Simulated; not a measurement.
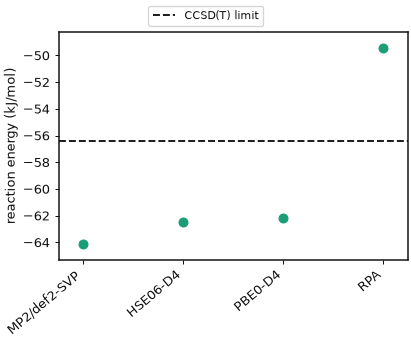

Electronic reaction energy of SiSbNH₆ ([NH2][SbH][SiH3]) + BH₃ (B) → BSiSbH₆ ([BH2][SbH][SiH3]) + NH₃ (N) (SMILES in brackets) at several levels (functionals in def2-TZVPP unless a basis is named), isolated molecules at PBE0-D4 triple-zeta geometries, minima by their frequencies, no zero-point or thermal terms. The line is frozen-core CCSD(T) at the basis limit (MP2 extrapolated from triple and quadruple zeta, plus CCSD(T) less MP2 in a smaller set). RPA holds a correlation term that converges slowly with the basis, so part of the distance to the limit is basis error. The distance of MP2/def2-SVP to the limit includes basis error. Core potentials past Kr.

> Which level comes closest to the line (CCSD(T) limit), and which misses most?

Closest PBE0-D4 (−62.2 kJ/mol), against −56.4 kJ/mol; farthest MP2/def2-SVP (−64.1 kJ/mol).

> What range do the values span, the line included?

From −64.1 kJ/mol (MP2/def2-SVP) to −49.4 kJ/mol (RPA).

Note: outer-core shells are correlated without core-valence functions, which makes the correlated values less sure; spin-orbit coupling is left out, and with Sb it can shift these values.
